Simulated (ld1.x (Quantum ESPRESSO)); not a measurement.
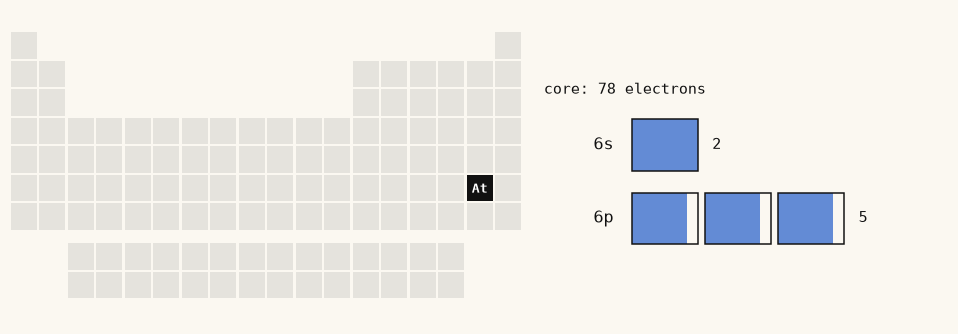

Left, the place of astatine in the periodic table; right, the valence shells of the reference configuration: a box for each of the 2l + 1 orbitals, shaded by the share of the shell that is filled, with the electron count at the right.

Pseudopotential generation: At (part 1 of 2)

Astatine (At, Z = 85), core [Xe] 4f14 5d10, reference valence 6s2 6p5, valence charge 7. Computed at this level: TM potential, PBE, non-relativistic, made with ld1.x (Quantum ESPRESSO) 7.5.

### Summary

- outcome: generated, with a ghost state
- cutoffs needed: 25 Ry and 40 Ry (the cutoffs, on a coarse ladder, from which the occupation-weighted sum of valence levels, in a spherical-Bessel basis at the reference potential, stays within 10 and 1 mRy of its value at 400 Ry); ghost states and empty shells don't enter this sum
- ghost test: ghost state below the valence levels: d at -268.0 eV (spherical-Bessel basis up to 400 Ry, 20 bohr box)
- largest excitation error: -39 meV (all-electron minus pseudo) for 6s2 6p2, out of 7 test configurations
- range over which the phases arctan(r u′/u) at the test radius agree within 0.05 rad (a looser test near the poles than one of phase shifts): s: up to about 2.2 Ry; p: up to about 3.3 Ry; d: between about -3.0 and 0.8 Ry
- hardware: 1 CPU thread, shared host
- wall time: 1.1 s

### Notes

The potential has a bound ghost state, so it can't be used as it stands.

### Input
```
 &input
   title='At', zed=85., rel=0, dft='PBE', iswitch=3,
   config='[Xe] 4f14 5d10 6s2 6p5 6d-2',
   nld=3, rlderiv=2.65, eminld=-3.0, emaxld=5.0, deld=0.02
 /
 &inputp
   pseudotype=2, tm=.true., lloc=0,
   nlcc=.true.,
   file_pseudopw='At.UPF', file_wfcaegen='ae.wfc', file_wfcncgen='nc.wfc', file_beta='beta', file_chi='chi'
 /
3
6P  2  1   5.00   0.00  2.45  2.45  0.0
6D  3  2  -2.00   0.05  2.20  2.20  0.0
6S  1  0   2.00   0.00  2.14  2.14  0.0
 &test
   configts(1)='6s2 6p5'
 /
```

### Input of the test run
```
 &input
   title='At', zed=85., rel=0, dft='PBE', iswitch=2,
   config='[Xe] 4f14 5d10 6s2 6p5 6d-2'
 /
 &test
   file_pseudo='At.UPF', nconf=8,
   configts(1)='6s2 6p5',
   configts(2)='6s2 6p4',
   configts(3)='6s2 6p3',
   configts(4)='6s2 6p2',
   configts(5)='6s1 6p6',
   configts(6)='6s2 6p5.3',
   configts(7)='6s1 6p5',
   configts(8)='6s2 6p4.5'
 /
```

Launched with:
```bash
ld1.x < At.in > At.out
```

### Output
```
     Program LD1 v.7.5
     --------------------------- All-electron run ----------------------------

     At

     atomic number is 85.00
     dft =PBE   lsd =0 sic =0 latt =0  beta=0.20 tr2=1.0E-14
     Exchange-correlation= PBE
                           (   1   4   3   4   0   0   0)
     mesh =1285 r(mesh) = 100.21809 a.u. xmin = -7.00 dx = 0.01250
     1 Ry =  13.60569312 eV

     n l     nl                  e(Ry)          e(Ha)          e(eV)
     1 0     1S 1( 2.00)     -6258.8445     -3129.4223    -85155.9182
     2 0     2S 1( 2.00)     -1064.1693      -532.0847    -14478.7616
     2 1     2P 1( 6.00)     -1026.3218      -513.1609    -13963.8199
     3 0     3S 1( 2.00)      -258.1880      -129.0940     -3512.8262
     3 1     3P 1( 6.00)      -240.0255      -120.0128     -3265.7136
     4 0     4S 1( 2.00)       -59.7117       -29.8558      -812.4185
     4 1     4P 1( 6.00)       -51.6096       -25.8048      -702.1838
     3 2     3D 1(10.00)      -206.1181      -103.0591     -2804.3801
     5 0     5S 1( 2.00)       -10.9126        -5.4563      -148.4733
     5 1     5P 1( 6.00)        -8.0548        -4.0274      -109.5908
     4 2     4D 1(10.00)       -36.6015       -18.3008      -497.9891
     4 3     4F 1(14.00)       -16.1018        -8.0509      -219.0767
     5 2     5D 1(10.00)        -3.2814        -1.6407       -44.6458
     6 0     6S 1( 2.00)        -1.1035        -0.5518       -15.0139
     6 1     6P 1( 5.00)        -0.4997        -0.2499        -6.7994

     final scf error:  2.1E-15 reached in  27 iterations

     Etot =  -42541.326767 Ry,  -21270.663383 Ha, -578804.237035 eV

     Ekin =   42531.829064 Ry,   21265.914532 Ha,  578675.014209 eV
     Encl = -101135.763555 Ry,  -50567.881777 Ha,-1376022.162684 eV
     Eh   =   16830.709753 Ry,    8415.354877 Ha,  228993.471943 eV
     Exc  =    -768.102030 Ry,    -384.051015 Ha,  -10450.560504 eV

     normalization and overlap integrals

     s(1S/1S) =  1.000000  <r> =   0.0178  <r2> =    0.0004  r(max) =   0.0118
     s(2S/2S) =  1.000000  <r> =   0.0747  <r2> =    0.0065  r(max) =   0.0644
     s(2P/2P) =  1.000000  <r> =   0.0631  <r2> =    0.0048  r(max) =   0.0495
     s(3S/3S) =  1.000000  <r> =   0.1874  <r2> =    0.0400  r(max) =   0.1751
     s(3P/3P) =  1.000000  <r> =   0.1781  <r2> =    0.0366  r(max) =   0.1644
     s(4S/4S) =  1.000000  <r> =   0.4065  <r2> =    0.1859  r(max) =   0.3848
     s(4P/4P) =  1.000000  <r> =   0.4080  <r2> =    0.1887  r(max) =   0.3800
     s(3D/3D) =  1.000000  <r> =   0.1549  <r2> =    0.0280  r(max) =   0.1281
     s(5S/5S) =  1.000000  <r> =   0.8805  <r2> =    0.8665  r(max) =   0.8248
     s(5P/5P) =  1.000000  <r> =   0.9340  <r2> =    0.9802  r(max) =   0.8563
     s(4D/4D) =  1.000000  <r> =   0.4093  <r2> =    0.1927  r(max) =   0.3706
     s(4F/4F) =  1.000000  <r> =   0.4095  <r2> =    0.1982  r(max) =   0.3230
     s(5D/5D) =  1.000000  <r> =   1.1059  <r2> =    1.4003  r(max) =   0.9582
     s(6S/6S) =  1.000000  <r> =   2.2094  <r2> =    5.5000  r(max) =   1.9297
     s(6P/6P) =  1.000000  <r> =   2.6884  <r2> =    8.2795  r(max) =   2.2420

     ------------------------ End of All-electron run ------------------------

     --------------------- Generating NC pseudopotential ---------------------

      Generating local pot.: lloc=0, matching radius rcloc =   2.1400

      Computing core charge for nlcc:

       r > 1.62 : true rho core
       r < 1.62 : rho core = a sin(br)/r    a=   6.44  b=   1.68

      Integrated core pseudo-charge :   7.84

      Wfc   6P  rcut= 2.478  Using Troullier-Martins method

      Wfc   6D  rcut= 2.187  Using Troullier-Martins method

     ------------------- End of pseudopotential generation -------------------

     --------------------------- All-electron run ----------------------------

     At

     atomic number is 85.00
     dft =PBE   lsd =0 sic =0 latt =0  beta=0.20 tr2=1.0E-14
     Exchange-correlation= PBE
                           (   1   4   3   4   0   0   0)
     mesh =1285 r(mesh) = 100.21809 a.u. xmin = -7.00 dx = 0.01250
     1 Ry =  13.60569312 eV

     n l     nl                  e(Ry)          e(Ha)          e(eV)
     1 0     1S 1( 2.00)     -6258.8445     -3129.4223    -85155.9182
     2 0     2S 1( 2.00)     -1064.1693      -532.0847    -14478.7616
     2 1     2P 1( 6.00)     -1026.3218      -513.1609    -13963.8199
     3 0     3S 1( 2.00)      -258.1880      -129.0940     -3512.8262
     3 1     3P 1( 6.00)      -240.0255      -120.0128     -3265.7136
     4 0     4S 1( 2.00)       -59.7117       -29.8558      -812.4185
     4 1     4P 1( 6.00)       -51.6096       -25.8048      -702.1838
     3 2     3D 1(10.00)      -206.1181      -103.0591     -2804.3801
     5 0     5S 1( 2.00)       -10.9126        -5.4563      -148.4733
     5 1     5P 1( 6.00)        -8.0548        -4.0274      -109.5908
     4 2     4D 1(10.00)       -36.6015       -18.3008      -497.9891
     4 3     4F 1(14.00)       -16.1018        -8.0509      -219.0767
     5 2     5D 1(10.00)        -3.2814        -1.6407       -44.6458
     6 0     6S 1( 2.00)        -1.1035        -0.5518       -15.0139
     6 1     6P 1( 5.00)        -0.4997        -0.2499        -6.7994

     final scf error:  2.1E-15 reached in  27 iterations

     Etot =  -42541.326767 Ry,  -21270.663383 Ha, -578804.237035 eV

     Ekin =   42531.829064 Ry,   21265.914532 Ha,  578675.014209 eV
     Encl = -101135.763555 Ry,  -50567.881777 Ha,-1376022.162684 eV
     Eh   =   16830.709753 Ry,    8415.354877 Ha,  228993.471943 eV
     Exc  =    -768.102030 Ry,    -384.051015 Ha,  -10450.560504 eV

     normalization and overlap integrals

     s(1S/1S) =  1.000000  <r> =   0.0178  <r2> =    0.0004  r(max) =   0.0118
     s(2S/2S) =  1.000000  <r> =   0.0747  <r2> =    0.0065  r(max) =   0.0644
     s(2P/2P) =  1.000000  <r> =   0.0631  <r2> =    0.0048  r(max) =   0.0495
     s(3S/3S) =  1.000000  <r> =   0.1874  <r2> =    0.0400  r(max) =   0.1751
     s(3P/3P) =  1.000000  <r> =   0.1781  <r2> =    0.0366  r(max) =   0.1644
     s(4S/4S) =  1.000000  <r> =   0.4065  <r2> =    0.1859  r(max) =   0.3848
     s(4P/4P) =  1.000000  <r> =   0.4080  <r2> =    0.1887  r(max) =   0.3800
     s(3D/3D) =  1.000000  <r> =   0.1549  <r2> =    0.0280  r(max) =   0.1281
     s(5S/5S) =  1.000000  <r> =   0.8805  <r2> =    0.8665  r(max) =   0.8248
     s(5P/5P) =  1.000000  <r> =   0.9340  <r2> =    0.9802  r(max) =   0.8563
     s(4D/4D) =  1.000000  <r> =   0.4093  <r2> =    0.1927  r(max) =   0.3706
     s(4F/4F) =  1.000000  <r> =   0.4095  <r2> =    0.1982  r(max) =   0.3230
     s(5D/5D) =  1.000000  <r> =   1.1059  <r2> =    1.4003  r(max) =   0.9582
     s(6S/6S) =  1.000000  <r> =   2.2094  <r2> =    5.5000  r(max) =   1.9297
     s(6P/6P) =  1.000000  <r> =   2.6884  <r2> =    8.2795  r(max) =   2.2420

     ------------------------ End of All-electron run ------------------------

     Computing logarithmic derivative in   2.65413
     Computing logarithmic derivative in   2.65413
     Computing the partial wave expansion
       no projector for channel:   0
     R is outside the sphere for l=    1 j= 0.00
     R is outside the sphere for l=    2 j= 0.00

     ---------------------- Testing the pseudopotential ----------------------

     At

     atomic number is 85.00   valence charge is  7.00
     dft =PBE   lsd =0 sic =0 latt =0  beta=0.20 tr2=1.0E-14
     mesh =1285 r(mesh) = 100.21809 xmin = -7.00 dx = 0.01250

     n l     nl             e AE (Ry)        e PS (Ry)    De AE-PS (Ry)
     1 0     6S   1( 2.00)       -1.10350       -1.10350        0.00000
     2 1     6P   1( 5.00)       -0.49974       -0.49974        0.00000

     eps = 9.2E-15  iter = 14

     Etot =  -42541.326767 Ry,  -21270.663383 Ha, -578804.237035 eV
     Etotps =   -30.309695 Ry,     -15.154847 Ha,    -412.384407 eV

     Ekin =       5.306135 Ry,       2.653068 Ha,      72.193651 eV
     Encl =     -39.092354 Ry,     -19.546177 Ha,    -531.878570 eV
     Ehrt =      17.296777 Ry,       8.648389 Ha,     235.334641 eV
     Ecxc =     -14.261055 Ry,      -7.130527 Ha,    -194.031532 eV
     (Ecc =      -9.216430 Ry,      -4.608215 Ha,    -125.395916 eV)
     Epseu=       0.440801 Ry,       0.220400 Ha,       5.997403 eV

     ---------------------- End of pseudopotential test ----------------------
```

### Output of the test run (extracts)
```
     ---------------------- Testing the pseudopotential ----------------------

     At

     atomic number is 85.00   valence charge is  7.00
     dft =PBE   lsd =0 sic =0 latt =0  beta=0.20 tr2=1.0E-14
     mesh =1285 r(mesh) = 100.21809 xmin = -7.00 dx = 0.01250

     n l     nl             e AE (Ry)        e PS (Ry)    De AE-PS (Ry)
     1 0     6S   1( 2.00)       -1.10350       -1.10350        0.00000
     2 1     6P   1( 5.00)       -0.49974       -0.49974        0.00000

     eps = 9.5E-15  iter = 13

     Etot =  -42541.326774 Ry,  -21270.663387 Ha, -578804.237137 eV
     Etotps =   -30.309695 Ry,     -15.154847 Ha,    -412.384404 eV

     Ekin =       5.306136 Ry,       2.653068 Ha,      72.193656 eV
     Encl =     -39.092354 Ry,     -19.546177 Ha,    -531.878574 eV
     Ehrt =      17.296777 Ry,       8.648389 Ha,     235.334644 eV
     Ecxc =     -14.261055 Ry,      -7.130527 Ha,    -194.031533 eV
     (Ecc =      -9.216430 Ry,      -4.608215 Ha,    -125.395916 eV)
     Epseu=       0.440801 Ry,       0.220400 Ha,       5.997403 eV

     ---------------------- End of pseudopotential test ----------------------

     ---------------------- Testing the pseudopotential ----------------------

     At

     atomic number is 85.00   valence charge is  7.00
     dft =PBE   lsd =0 sic =0 latt =0  beta=0.20 tr2=1.0E-14
     mesh =1285 r(mesh) = 100.21809 xmin = -7.00 dx = 0.01250

     n l     nl             e AE (Ry)        e PS (Ry)    De AE-PS (Ry)
     1 0     6S   1( 2.00)       -1.70031       -1.70058        0.00027
     2 1     6P   1( 4.00)       -1.06194       -1.06208        0.00015

     eps = 3.2E-15  iter = 11

     Etot =  -42540.551137 Ry,  -21270.275568 Ha, -578793.684049 eV
     Etotps =   -29.534033 Ry,     -14.767017 Ha,    -401.830990 eV
     dEtot_ae =       0.775638 Ry
     dEtot_ps =       0.775662 Ry,   Delta E=      -0.000024 Ry

     Ekin =       4.955621 Ry,       2.477811 Ha,      67.424662 eV
     Encl =     -34.593381 Ry,     -17.296690 Ha,    -470.666925 eV
     Ehrt =      13.416857 Ry,       6.708429 Ha,     182.545642 eV
     Ecxc =     -13.712154 Ry,      -6.856077 Ha,    -186.563364 eV
     (Ecc =      -9.216430 Ry,      -4.608215 Ha,    -125.395916 eV)
     Epseu=       0.399024 Ry,       0.199512 Ha,       5.428994 eV

     ---------------------- End of pseudopotential test ----------------------

     ---------------------- Testing the pseudopotential ----------------------

     At

     atomic number is 85.00   valence charge is  7.00
     dft =PBE   lsd =0 sic =0 latt =0  beta=0.20 tr2=1.0E-14
     mesh =1285 r(mesh) = 100.21809 xmin = -7.00 dx = 0.01250

     n l     nl             e AE (Ry)        e PS (Ry)    De AE-PS (Ry)
     1 0     6S   1( 2.00)       -2.35352       -2.35513        0.00161
     2 1     6P   1( 3.00)       -1.67862       -1.67975        0.00113

     eps = 8.6E-15  iter = 11

     Etot =  -42539.184826 Ry,  -21269.592413 Ha, -578775.094450 eV
     Etotps =   -28.167182 Ry,     -14.083591 Ha,    -383.234038 eV
     dEtot_ae =       2.141948 Ry
     dEtot_ps =       2.142512 Ry,   Delta E=      -0.000564 Ry

     Ekin =       4.415310 Ry,       2.207655 Ha,      60.073358 eV
     Encl =     -29.604374 Ry,     -14.802187 Ha,    -402.788027 eV
     Ehrt =       9.779336 Ry,       4.889668 Ha,     133.054640 eV
     Ecxc =     -13.091553 Ry,      -6.545777 Ha,    -178.119654 eV
     (Ecc =      -9.216430 Ry,      -4.608215 Ha,    -125.395916 eV)
     Epseu=       0.334099 Ry,       0.167049 Ha,       4.545645 eV

     ---------------------- End of pseudopotential test ----------------------

     ---------------------- Testing the pseudopotential ----------------------

     At

     atomic number is 85.00   valence charge is  7.00
     dft =PBE   lsd =0 sic =0 latt =0  beta=0.20 tr2=1.0E-14
     mesh =1285 r(mesh) = 100.21809 xmin = -7.00 dx = 0.01250

     n l     nl             e AE (Ry)        e PS (Ry)    De AE-PS (Ry)
     1 0     6S   1( 2.00)       -3.05054       -3.05543        0.00489
     2 1     6P   1( 2.00)       -2.33799       -2.34182        0.00383

     eps = 6.6E-16  iter =  9

     Etot =  -42537.179711 Ry,  -21268.589856 Ha, -578747.813466 eV
     Etotps =   -26.159778 Ry,     -13.079889 Ha,    -355.921917 eV
     dEtot_ae =       4.147063 Ry
     dEtot_ps =       4.149916 Ry,   Delta E=      -0.002853 Ry

     Ekin =       3.692013 Ry,       1.846007 Ha,      50.232398 eV
     Encl =     -24.233909 Ry,     -12.116955 Ha,    -329.719134 eV
     Ehrt =       6.556798 Ry,       3.278399 Ha,      89.209782 eV
     Ecxc =     -12.420323 Ry,      -6.210161 Ha,    -168.987098 eV
     (Ecc =      -9.216430 Ry,      -4.608215 Ha,    -125.395916 eV)
     Epseu=       0.245642 Ry,       0.122821 Ha,       3.342136 eV

     ---------------------- End of pseudopotential test ----------------------
```

(Continued in part 2.)
